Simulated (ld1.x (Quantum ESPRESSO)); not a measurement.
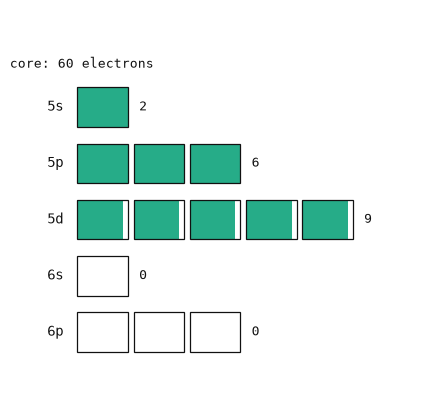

**Figure 1.** The valence shells of the reference configuration: a box for each of the 2l + 1 orbitals, shaded by the share of the shell that is filled, with the electron count at the right.

Pt: pseudopotential generation

Platinum (Pt, Z = 78), core [Kr] 4d10 4f14, reference valence 5s2 5p6 5d9 6s0 6p0 (an ion of charge +1), valence charge 18. Level asked for: ultrasoft potential, PW91, scalar-relativistic, made with ld1.x (Quantum ESPRESSO) 7.5.

**The input**
```
 &input
   title='Pt', zed=78., rel=1, dft='PW91', iswitch=3,
   config='[Xe] 4f14 5d9 6s0 6p0',
   nld=3, rlderiv=1.85, eminld=-10.0, emaxld=5.0, deld=0.04
 /
 &inputp
   pseudotype=3, tm=.true., lloc=-1, rcloc=1.50,
   nlcc=.true., rcore=1.25,
   which_augfun='PSQ', rmatch_augfun=1.15,
   file_pseudopw='Pt.UPF', file_wfcaegen='ae.wfc', file_wfcncgen='nc.wfc', file_beta='beta', file_chi='chi', file_wfcusgen='us.wfc'
 /
6
5S  1  0   2.00   0.00  1.35  1.70  0.0
6S  2  0   0.00   0.00  1.35  1.70  0.0
5P  2  1   6.00   0.00  1.45  1.60  0.0
6P  3  1   0.00   0.00  1.45  1.60  0.0
5D  3  2   9.00   0.00  1.30  1.60  0.0
5D  3  2   0.00   0.10  1.30  1.60  0.0
 &test
   configts(1)='5s2 5p6 5d9 6s0 6p0'
 /
```

Hardware: 1 CPU thread, shared host.

Launched with:
```bash
ld1.x < Pt.in > Pt.out
```

**Output**
```
     Program LD1 v.7.5
     --------------------------- All-electron run ----------------------------

     Pt
     scalar relativistic calculation

     atomic number is 78.00
     dft =PW91   lsd =0 sic =0 latt =0  beta=0.20 tr2=1.0E-14
     Exchange-correlation= PW91
                           (   1   4   2   2   0   0   0)
     mesh =1277 r(mesh) =  98.81913 a.u. xmin = -7.00 dx = 0.01250
     1 Ry =  13.60569312 eV, c = 137.03599908

     n l     nl                  e(Ry)          e(Ha)          e(eV)
     1 0     1S 1( 2.00)     -5766.2555     -2883.1277    -78453.9023
     2 0     2S 1( 2.00)     -1013.4673      -506.7336    -13788.9249
     2 1     2P 1( 6.00)      -878.3031      -439.1515    -11949.9218
     3 0     3S 1( 2.00)      -238.5170      -119.2585     -3245.1891
     3 1     3P 1( 6.00)      -199.1641       -99.5820     -2709.7654
     4 0     4S 1( 2.00)       -51.7256       -25.8628      -703.7623
     4 1     4P 1( 6.00)       -38.8223       -19.4112      -528.2048
     3 2     3D 1(10.00)      -156.5179       -78.2590     -2129.5349
     5 0     5S 1( 2.00)        -8.0979        -4.0489      -110.1769
     5 1     5P 1( 6.00)        -4.7329        -2.3665       -64.3949
     4 2     4D 1(10.00)       -23.1612       -11.5806      -315.1240
     4 3     4F 1(14.00)        -5.7615        -2.8808       -78.3897
     5 2     5D 1( 9.00)        -1.0568        -0.5284       -14.3783
     6 0     6S 1( 0.00)        -0.9531        -0.4766       -12.9677
     6 1     6P 1( 0.00)        -0.4974        -0.2487        -6.7668

     final scf error:  4.2E-15 reached in  26 iterations

     Etot =  -36829.890234 Ry,  -18414.945117 Ha, -501096.184276 eV

     Ekin =   41086.278102 Ry,   20543.139051 Ha,  559007.291427 eV
     Encl =  -91484.100216 Ry,  -45742.050108 Ha,-1244704.593170 eV
     Eh   =   14279.440665 Ry,    7139.720333 Ha,  194281.687661 eV
     Exc  =    -711.508786 Ry,    -355.754393 Ha,   -9680.570193 eV

     normalization and overlap integrals

     s(1S/1S) =  1.000000  <r> =   0.0171  <r2> =    0.0004  r(max) =   0.0106
     s(2S/2S) =  1.000000  <r> =   0.0723  <r2> =    0.0062  r(max) =   0.0612
     s(2P/2P) =  1.000000  <r> =   0.0652  <r2> =    0.0052  r(max) =   0.0507
     s(3S/3S) =  1.000000  <r> =   0.1871  <r2> =    0.0400  r(max) =   0.1726
     s(3P/3P) =  1.000000  <r> =   0.1882  <r2> =    0.0411  r(max) =   0.1726
     s(4S/4S) =  1.000000  <r> =   0.4150  <r2> =    0.1944  r(max) =   0.3890
     s(4P/4P) =  1.000000  <r> =   0.4419  <r2> =    0.2220  r(max) =   0.4089
     s(3D/3D) =  1.000000  <r> =   0.1704  <r2> =    0.0340  r(max) =   0.1396
     s(5S/5S) =  1.000000  <r> =   0.9526  <r2> =    1.0188  r(max) =   0.8657
     s(5P/5P) =  1.000000  <r> =   1.1050  <r2> =    1.3829  r(max) =   0.9810
     s(4D/4D) =  1.000000  <r> =   0.4682  <r2> =    0.2534  r(max) =   0.4193
     s(4F/4F) =  1.000000  <r> =   0.5162  <r2> =    0.3248  r(max) =   0.3842
     s(5D/5D) =  1.000000  <r> =   1.6461  <r2> =    3.2372  r(max) =   1.2596
     s(6S/6S) =  1.000000  <r> =   2.7111  <r2> =    8.3444  r(max) =   2.2951
     s(6P/6P) =  1.000000  <r> =   3.7257  <r2> =   15.7875  r(max) =   3.0981

     ------------------------ End of All-electron run ------------------------

     --------------------- Generating US pseudopotential ---------------------

      Generating local potential from pseudized AE potential:
      Matching radius rcloc =   1.5000

      Local pseudo, rcloc= 1.482 Estimated cut-off energy=    11.32 Ry

      Computing core charge for nlcc:

       r > 1.26 : true rho core
       r < 1.26 : rho core = a sin(br)/r    a=   2.08  b=   2.21

      Integrated core pseudo-charge :   1.44
      Wfc-us  5S rcutus= 1.679  Estimated cut-off energy=    20.20 Ry
      Wfc-us  6S rcutus= 1.679  Estimated cut-off energy=    40.99 Ry
      Wfc-us  5P rcutus= 1.597  Estimated cut-off energy=    33.11 Ry
      Wfc-us  6P rcutus= 1.597  Estimated cut-off energy=    59.23 Ry
      Wfc-us  5D rcutus= 1.597  Estimated cut-off energy=    44.70 Ry
      Wfc-us  5D rcutus= 1.597  Estimated cut-off energy=    48.37 Ry

     Q pseudized with Bessel functions
     Expected ecutrho=     279.4323 due to l1=  2   l2=  2

 %%%%%%%%%%%%%%%%%%%%%%%%%%%%%%%%%%%%%%%%%%%%%%%%%%%%%%%%%%%%%%%%%%%%%%%%%%%%%%
     Error in routine chargeps (1):
     negative rho
 %%%%%%%%%%%%%%%%%%%%%%%%%%%%%%%%%%%%%%%%%%%%%%%%%%%%%%%%%%%%%%%%%%%%%%%%%%%%%%

     stopping ...
```

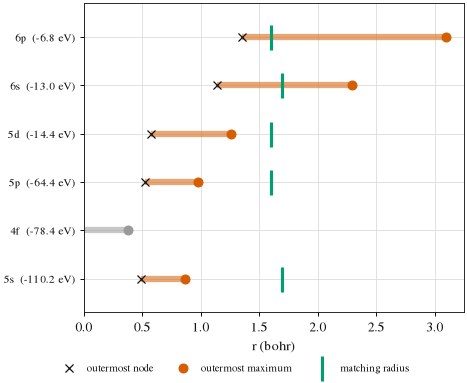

**Figure 2.** Outer shells of the all-electron reference atom: each bar runs from the outermost node (or the nucleus) to the outermost maximum of u(r); the tick is the radius chosen for the pseudo-wave. Shells without a tick have no pseudo-wave of their own. Levels, nodes and maxima are from ld1.x, scalar-relativistic.

- Radii against the shells: 5s: 1.70 bohr, outside the maximum; 5p: 1.60 bohr, outside the maximum; 5d: 1.60 bohr, outside the maximum; 6s: 1.70 bohr, between node and maximum; 6p: 1.60 bohr, between node and maximum.

**What the run reported**

```tsv
quantity	value
outcome	ended with an error
```

**What went wrong**

The generator stopped with the message “chargeps: negative rho”. In words: the spherical valence density built from the smooth waves and the augmentation charge turned negative at some radius.

Time and hardware: the run behind this lasted 0.21 s of wall time on one thread (processor not recorded).
